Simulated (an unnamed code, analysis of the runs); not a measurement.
# Transmission past a defect: (2,2) C nanotube, B in place of one C, part 4 of 4

Aim: how much does this defect scatter, and at which energies?

unnamed code; DFT PBE, plane waves, PAW; relaxation of a wire's period (the session's first sound run).

So far. Step 2 (Relaxing the period): The cell's length comes to 2.582 Å with spin left out. Step 3 (The perfect wire): At the computed energy nearest the Fermi level there are 2 channels a spin.

## 4. Relaxation of the scattering region (continued)

Level of this step: DFT PBE, plane waves, PAW; relaxation of a junction in a wire, ends held (unnamed code).

The steps of the relaxation:

| step | energy less that of the first step (eV) | largest force component (eV/Å) |
| --- | --- | --- |
| 1 | 0.0000 | 6.4260 |
| 2 | -0.6313 | 3.1049 |
| 3 | -0.6034 | 2.2119 |
| 4 | -0.8109 | 1.0960 |
| 5 | -0.8462 | 0.2680 |
| 6 | -0.8519 | 0.0519 |

Relaxation step 3 was tried and not accepted.

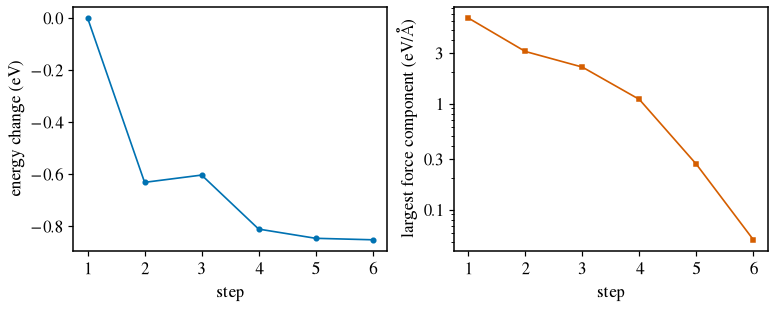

Energy and largest force along the relaxation.

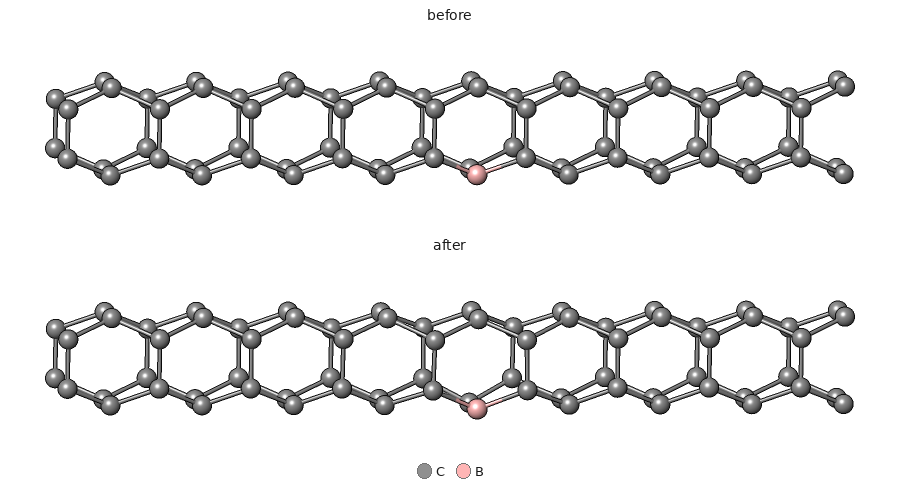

Before and after, at one scale.

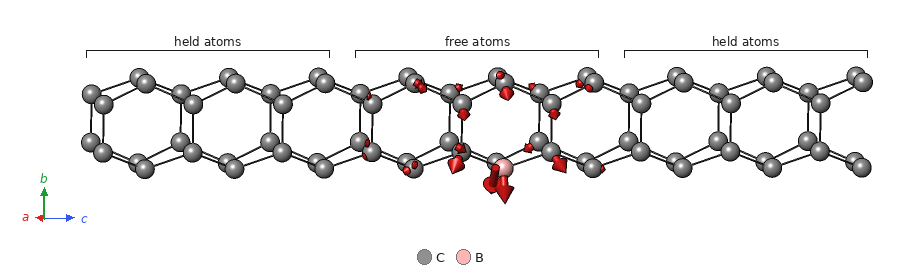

Displacements in the relaxation, exaggerated; the longest in the cell stands for 0.19 Å.

The atoms that moved most (Å):

| atom | dx | dy | dz | length |
| --- | --- | --- | --- | --- |
| C38 | 0.153 | -0.116 | 0.003 | 0.192 |
| B37 | -0.040 | -0.118 | 0.000 | 0.125 |
| C40 | -0.062 | -0.069 | -0.039 | 0.100 |
| C48 | -0.054 | -0.066 | 0.040 | 0.094 |
| C35 | -0.048 | -0.050 | 0.003 | 0.070 |
| C39 | -0.030 | -0.044 | 0.002 | 0.053 |
| C34 | -0.009 | -0.027 | 0.043 | 0.052 |
| C47 | -0.025 | -0.041 | 0.006 | 0.048 |

This step gave:

```yaml
energy_at_zero_smearing: -17894.0803 eV
absolute_moment: 0 μB
```

The largest force component on a free atom ends at 0.052 eV/Å, under the limit of 0.07. B ends nearest to C at 1.55 Å, C at 1.55 Å and C at 1.58 Å.

## 5. Transmission between the leads

This step: DFT PBE, plane waves, PAW; transmission of a junction in a wire (unnamed code).

The cell is now read as a scatterer between two semi-infinite leads, named by two sites one period apart. The scattering states in its self-consistent potential are matched to the leads' states at each energy. One point across is taken, as for a wire in vacuum.

input.yaml reads:

```yaml
crystal:
  lattice:
    - [9.512, 0.0, 0.0]
    - [0.0, 9.512, 0.0]
    - [0.0, 0.0, 23.2376331343]
  atoms:
    - { symbol: C, position: [0.620405368, 0.586106373, 0.0] }
    - { symbol: C, position: [0.636093403, 0.441334353, 0.0] }
    - { symbol: C, position: [0.413893627, 0.620405368, 0.055555556] }
    - { symbol: C, position: [0.558665647, 0.636093403, 0.055555556] }
    - { symbol: C, position: [0.441334353, 0.363906597, 0.055555556] }
    - { symbol: C, position: [0.586106373, 0.379594632, 0.055555556] }
    - { symbol: C, position: [0.363906597, 0.558665647, 0.0] }
    - { symbol: C, position: [0.379594632, 0.413893627, 0.0] }
    - { symbol: C, position: [0.620405368, 0.586106373, 0.111111111] }
    - { symbol: C, position: [0.636093403, 0.441334353, 0.111111111] }
    - { symbol: C, position: [0.413893627, 0.620405368, 0.166666667] }
    - { symbol: C, position: [0.558665647, 0.636093403, 0.166666667] }
    - { symbol: C, position: [0.441334353, 0.363906597, 0.166666667] }
    - { symbol: C, position: [0.586106373, 0.379594632, 0.166666667] }
    - { symbol: C, position: [0.363906597, 0.558665647, 0.111111111] }
    - { symbol: C, position: [0.379594632, 0.413893627, 0.111111111] }
    - { symbol: C, position: [0.620405368, 0.586106373, 0.222222222] }
    - { symbol: C, position: [0.636093403, 0.441334353, 0.222222222] }
    - { symbol: C, position: [0.413893627, 0.620405368, 0.277777778] }
    - { symbol: C, position: [0.558665647, 0.636093403, 0.277777778] }
    - { symbol: C, position: [0.441334353, 0.363906597, 0.277777778] }
    - { symbol: C, position: [0.586106373, 0.379594632, 0.277777778] }
    - { symbol: C, position: [0.363906597, 0.558665647, 0.222222222] }
    - { symbol: C, position: [0.379594632, 0.413893627, 0.222222222] }
    - { symbol: C, position: [0.6197255568, 0.5856115131, 0.3340000521] }
    - { symbol: C, position: [0.6350650309, 0.4411139775, 0.3338680113] }
    - { symbol: C, position: [0.411722058, 0.6184806403, 0.3899067147] }
    - { symbol: C, position: [0.5575867643, 0.6337124284, 0.3903551591] }
    - { symbol: C, position: [0.439697, 0.3632684796, 0.3879185055] }
    - { symbol: C, position: [0.5846414995, 0.379030125, 0.3896363105] }
    - { symbol: C, position: [0.3634345683, 0.5585412136, 0.3337048991] }
    - { symbol: C, position: [0.379279908, 0.4131992313, 0.3328181017] }
    - { symbol: C, position: [0.6205396846, 0.5879885972, 0.4455804246] }
    - { symbol: C, position: [0.6350964903, 0.4385311281, 0.4463129215] }
    - { symbol: C, position: [0.4088150116, 0.6151358691, 0.500129577] }
    - { symbol: C, position: [0.5563287968, 0.6365906014, 0.5001337074] }
    - { symbol: B, position: [0.4371068841, 0.3514973028, 0.5000056736] }
    - { symbol: C, position: [0.6022119298, 0.3674436104, 0.500125105] }
    - { symbol: C, position: [0.3607591696, 0.5540840516, 0.44452153] }
    - { symbol: C, position: [0.3731090286, 0.4066447394, 0.4427874586] }
    - { symbol: C, position: [0.6209077886, 0.588081471, 0.5546678735] }
    - { symbol: C, position: [0.6358199048, 0.4387977582, 0.5539049509] }
    - { symbol: C, position: [0.412463024, 0.6188968369, 0.6104148254] }
    - { symbol: C, position: [0.5582913686, 0.633821926, 0.6100452828] }
    - { symbol: C, position: [0.4408008432, 0.3637065839, 0.6119688202] }
    - { symbol: C, position: [0.5857430229, 0.3795950328, 0.6106478128] }
    - { symbol: C, position: [0.3612924383, 0.5544013159, 0.5558209009] }
    - { symbol: C, position: [0.3738732335, 0.4070037623, 0.5572713799] }
    - { symbol: C, position: [0.620405368, 0.586106373, 0.666666667] }
    - { symbol: C, position: [0.636093403, 0.441334353, 0.666666667] }
    - { symbol: C, position: [0.413893627, 0.620405368, 0.722222222] }
    - { symbol: C, position: [0.558665647, 0.636093403, 0.722222222] }
    - { symbol: C, position: [0.441334353, 0.363906597, 0.722222222] }
    - { symbol: C, position: [0.586106373, 0.379594632, 0.722222222] }
    - { symbol: C, position: [0.363906597, 0.558665647, 0.666666667] }
    - { symbol: C, position: [0.379594632, 0.413893627, 0.666666667] }
    - { symbol: C, position: [0.620405368, 0.586106373, 0.777777778] }
    - { symbol: C, position: [0.636093403, 0.441334353, 0.777777778] }
    - { symbol: C, position: [0.413893627, 0.620405368, 0.833333333] }
    - { symbol: C, position: [0.558665647, 0.636093403, 0.833333333] }
    - { symbol: C, position: [0.441334353, 0.363906597, 0.833333333] }
    - { symbol: C, position: [0.586106373, 0.379594632, 0.833333333] }
    - { symbol: C, position: [0.363906597, 0.558665647, 0.777777778] }
    - { symbol: C, position: [0.379594632, 0.413893627, 0.777777778] }
    - { symbol: C, position: [0.620405368, 0.586106373, 0.888888889] }
    - { symbol: C, position: [0.636093403, 0.441334353, 0.888888889] }
    - { symbol: C, position: [0.413893627, 0.620405368, 0.944444444] }
    - { symbol: C, position: [0.558665647, 0.636093403, 0.944444444] }
    - { symbol: C, position: [0.441334353, 0.363906597, 0.944444444] }
    - { symbol: C, position: [0.586106373, 0.379594632, 0.944444444] }
    - { symbol: C, position: [0.363906597, 0.558665647, 0.888888889] }
    - { symbol: C, position: [0.379594632, 0.413893627, 0.888888889] }
kpoints:
  mp_grid: { grid: [1, 1, 4] }
scf:
  occupations: { method: fermi_dirac, width: 0.05 }
hamiltonian:
  xc: pbe
output:
  transmission:
    e_range: [-1.5, 1.5]
    de: 0.05
    kmesh: [1, 1]
    reduced_basis: true
    leads: [[64, 0]]
  dos: { projected: true, e_range: [-4, 3] }
  write_potential: true
  write_density: true
  volumetric_format: npy
  elf: true
basis:
  ecutwfc: "340 eV"
```

Run with:

```
> dft run input.yaml --threads 4 --pin off --max-ram 16384MiB --backend cpu --events-out ev --progress --plain --runs-dir out
```

Numbers of over 12 decimals in the logs are rounded to 6 here.

Output:

```text
[...]
Crystal: 72 atoms, lattice volume = 2102.498 Å³
Basis set: ecut = 340 eV, 29909 PW (Γ)
Bands: 216, of which v1, the nominal top of the filled ones, is band 144 counted from 1 (143 counted from 0)
Symmetry: 1 space group operations
[...]
k-points: 3 of 4 (time reversal used)
[...]
SCF iter   1: F=—  HF=-17894.356351 eV  |F-HF|=—  |Δ(HF+E_count)|=         —  Δρ=8.48e-3  dr2=1.94e0  ethr=1.77e-3  ⟨swp⟩=7.0  Hψ=3302  notcnv=0  defer=137
[...]
SCF iter  11: F=-17894.257116 eV  HF=-17894.257116 eV  |F-HF|=5.68e-9  |Δ(HF+E_count)|=   8.93e-8  Δρ=7.20e-7  dr2=2.17e-8  ethr=3.48e-11  ⟨swp⟩=29.3  Hψ=5290  notcnv=0
SCF 1 converged in 11 iterations: F = -17894.257116 eV  dr2 = 2.17e-8
[...]
transmission: 4 of 40 steps passed
transmission: 8 of 40 steps passed
[...]
transmission: 40 of 40 steps passed
WARN: The output density's exchange-correlation potential varies sharply where the density is thin. Do not read a vacuum level from v_tot or v_xc, or from such a field of the output density. On a cell that repeats whose density bears no net charge and no dipole along the vacuum's axis use v_es (v_loc + v_h of the components); under efield.dipole_correction with no amplitude use v_es + v_field, which holds any externa [...]
SCF converged after 11 iterations
Free energy (F): -17894.257116 eV
[...]
Internal energy: -17894.033252 eV  (E = F + TS)
E sigma→0 (E₀):  -17894.145184 eV
Entropy (-TS):   -0.223864 eV (-3.109 meV/atom)
Fermi energy:    -0.902129 eV
[...]
--- Band table (eV) ---
  k-point 0: bands = [... 140 lower, -1.1940, -1.0774, -0.9607, -0.8278, -0.7710, -0.7250, -0.7167, -0.6635, ... 68 higher]
  k-point 1: bands = [... 140 lower, -1.1365, -1.0187, -0.9849, -0.8782, -0.8663, -0.7763, -0.5410, -0.5117, ... 68 higher]
  k-point 2: bands = [... 140 lower, -1.0998, -1.0380, -0.9656, -0.9219, -0.9071, -0.7791, -0.3210, -0.3082, ... 68 higher]
--- Transmission ---
  basis      : 641 plane waves across, 40 finite elements along
  points     : 1, standing for a mesh of 1 x 1
[...]
crystal 0  : C8, at the sites [64, 0], period 2.5820 Å, over 15.49 Å; its Hamiltonian steps by up to 14.8 meV
[...]
channels       : 2.000000e0 a spin
[...]
junction   : crystal 0 to crystal 0, 0.12 to 20.77 Å
    transmission   : 8.999226e-1 a spin
[...]
```

Elapsed: 6.1 min, on 4 threads of Arm Neoverse V2, shared host; peak memory 4 GiB; 24 min of CPU time.

Numbers from this step:

- energy at zero smearing: -17894.1452 eV
- transmission at the energy nearest the Fermi level, one spin: 0.8999
- step of the lead's Hamiltonian: 14.8 meV

Transmission, one spin against energy, zero at the Fermi level:

| energy (eV) | transmission, one spin |
| --- | --- |
| -1.400 | 0.924 |
| -1.200 | 0.940 |
| -1.000 | 0.942 |
| -0.800 | 0.939 |
| -0.600 | 0.931 |
| -0.400 | 0.929 |
| -0.200 | 1.25 |
| 0.000 | 0.900 |
| 0.050 | 1.73 |
| 0.200 | 1.82 |
| 0.400 | 1.96 |
| 0.600 | 1.98 |
| 0.800 | 2.31 |
| 1.000 | 2.58 |
| 1.200 | 2.65 |
| 1.400 | 2.66 |

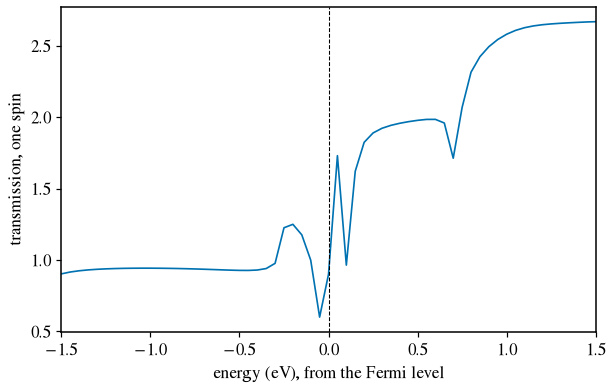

Transmission, one spin against energy.

Open channels of the lead, one spin against energy, zero at the Fermi level:

| energy (eV) | open channels of the lead, one spin |
| --- | --- |
| -1.5000 | 1 |
| -1.2500 | 1 |
| -1.0000 | 1 |
| -0.7500 | 1 |
| -0.5000 | 1 |
| -0.2500 | 2 |
| 0.0000 | 2 |
| 0.2500 | 2 |
| 0.5000 | 2 |
| 0.7500 | 3 |
| 1.0000 | 3 |
| 1.2500 | 3 |
| 1.5000 | 3 |

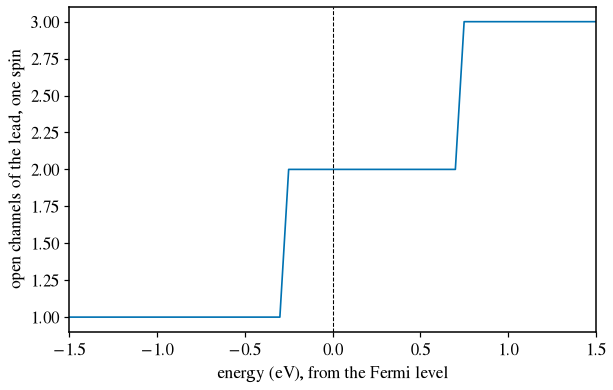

Open channels of the lead, one spin against energy.

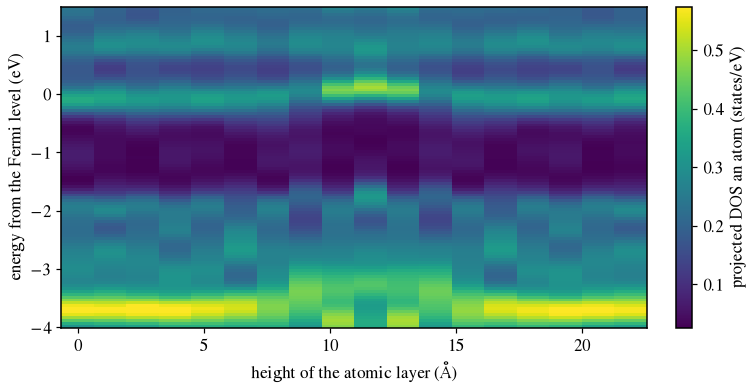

Projected DOS an atom over height of the atomic layer and energy from the Fermi level.  broadened by a Gaussian of 0.15 eV, since few k-points sample the long cell.

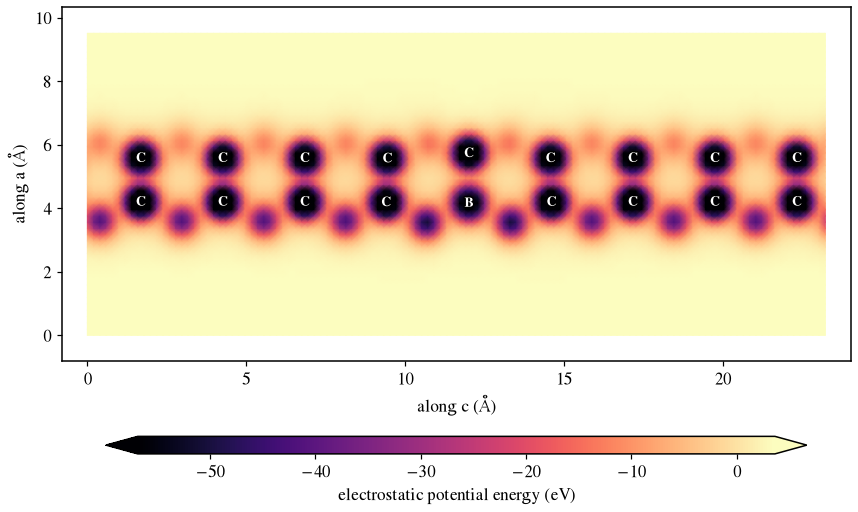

Electrostatic potential energy in the ca plane at fractional y = 0.363, with atoms of C and B within 0.2 Å of it. With pseudopotentials it is smooth inside the atoms' cores, unlike the true potential.

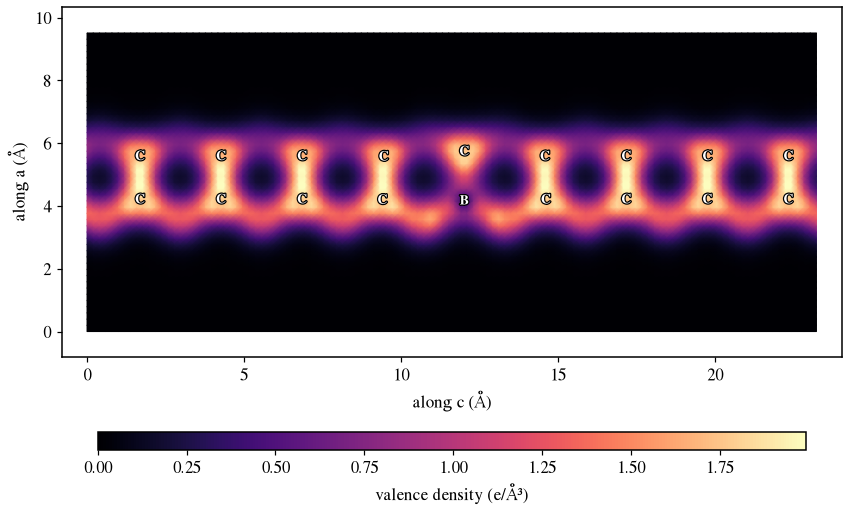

Valence density in the ca plane at fractional y = 0.363, with atoms of C and B within 0.2 Å of it. It is the smooth field of the valence electrons, not physical close to the nuclei.

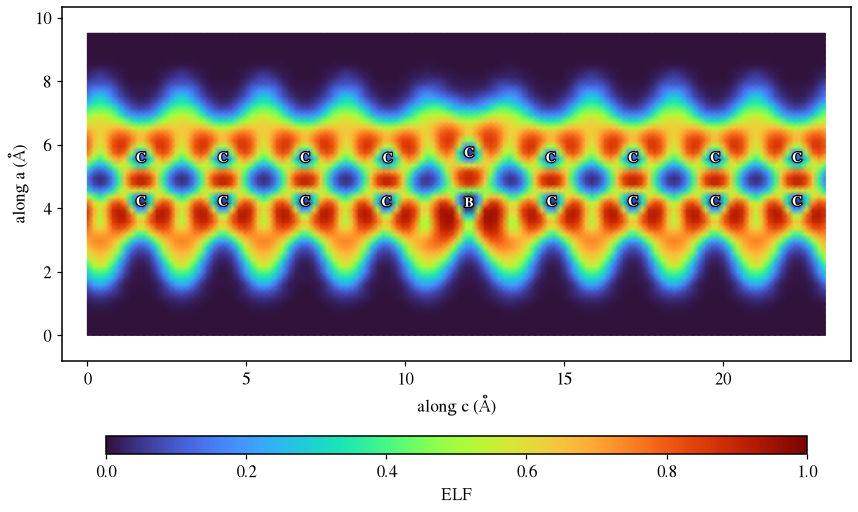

ELF in the ca plane at fractional y = 0.363, with atoms of C and B within 0.2 Å of it. It is the smooth field of the valence electrons, not physical close to the nuclei.

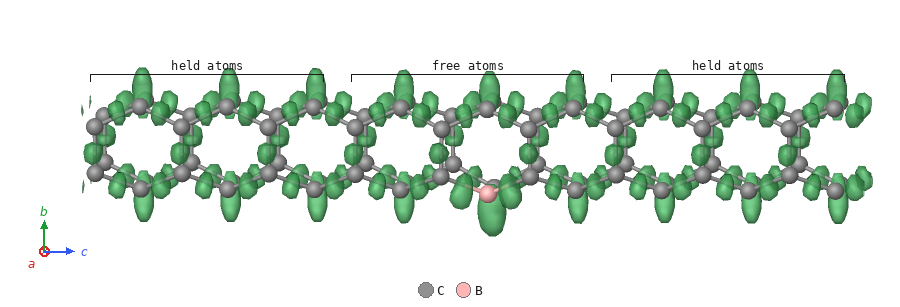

Surface of ELF = 0.85.

The transmission at the computed energy nearest the Fermi level is 0.900, with 2 channels a spin open in the lead. The lead's Hamiltonian steps by 14.8 meV, which the program lets pass, though it counts in the error estimate.

## 6. Conductance and thermopower from T(E)

This step: Landauer integrals over the computed T(E), interpolated linearly between its energies (analysis of the runs above).

Conductance and thermopower are moments of T(E) over the thermal window.

This step gave:

```yaml
conductance_at_300_k_interpolated_from_t_e: 1.039 G₀
```

T(E) held rigid; rough near sharp steps of T(E). Conductance at 300 K against shift of the leads' level:

| shift of the leads' level (eV) | conductance at 300 K (G₀) |
| --- | --- |
| -1.150 | 0.941 |
| -1.000 | 0.942 |
| -0.900 | 0.941 |
| -0.750 | 0.937 |
| -0.600 | 0.931 |
| -0.450 | 0.929 |
| -0.350 | 0.962 |
| -0.200 | 1.19 |
| -0.050 | 0.856 |
| 0.050 | 1.30 |
| 0.200 | 1.75 |
| 0.350 | 1.94 |
| 0.450 | 1.97 |
| 0.600 | 1.97 |
| 0.750 | 2.06 |
| 0.900 | 2.48 |
| 1.000 | 2.57 |
| 1.150 | 2.64 |

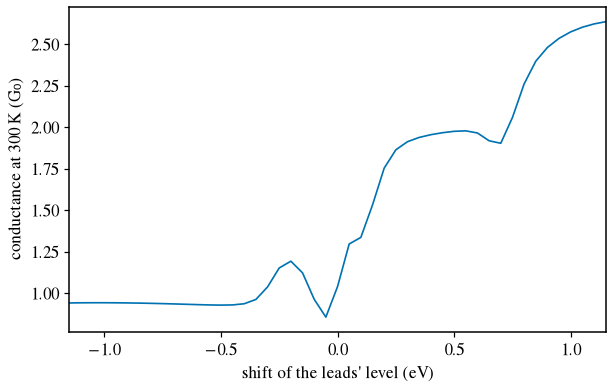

Conductance at 300 K against shift of the leads' level.

The two levels move by half the bias each and T(E) is held rigid. The current from the zero-bias T(E) by bias:

| bias (V) | current from the zero-bias T(E) (μA) |
| --- | --- |
| 0.000 | 0 |
| 0.100 | 8.16 |
| 0.200 | 16.7 |
| 0.300 | 26.3 |
| 0.400 | 37.2 |
| 0.500 | 48.8 |
| 0.600 | 60.4 |
| 0.700 | 71.7 |
| 0.800 | 82.9 |
| 0.900 | 94.1 |
| 1.000 | 105 |
| 1.100 | 117 |
| 1.200 | 128 |
| 1.300 | 139 |
| 1.400 | 150 |
| 1.500 | 161 |
| 1.600 | 173 |
| 1.700 | 186 |
| 1.800 | 199 |
| 1.900 | 212 |
| 2.000 | 226 |

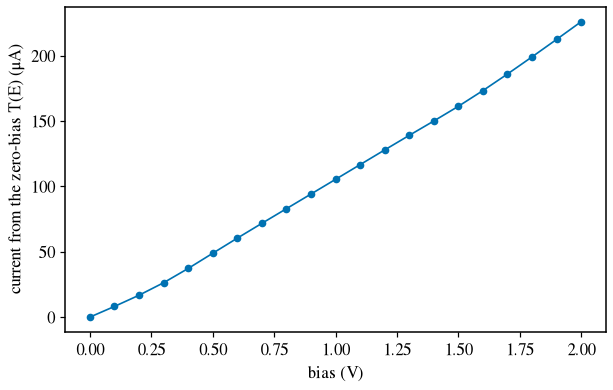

Current from the zero-bias T(E), plotted against bias.

## 7. Outcome

* conductance, B in place of one C: 1.04 G₀

**Reading.** Summed over the computed window, 85 % of the lead's open channels pass the defect; the conductance at 300 K is 1.04 G₀. The energy step of 0.05 eV was too wide for the program's own thermal average, so the values at 300 K come from a linear interpolation of T(E) and are rough where T(E) is steep. Transport is coherent and elastic here: the atoms are frozen, so scattering by vibrations plays no part. The free region is short: held atoms still bear up to 0.6 eV/Å after a relaxation. A cutoff under the files' recommended one was taken to save time; its effect on T(E) was not tested here. A cell with an odd number of electrons ran without spin; a level of the scatterer near the Fermi level could split if spin were allowed.

[Logs are printed without paths, hosts, clocks, repeated set-up lines and the standing remarks that a program may print on its own settings, such as how far it seeks lower states.]

[Hosts, paths, dates, database ids (printed as entryN), source tags and the programs' standing remarks are cut or masked in the printed files.]
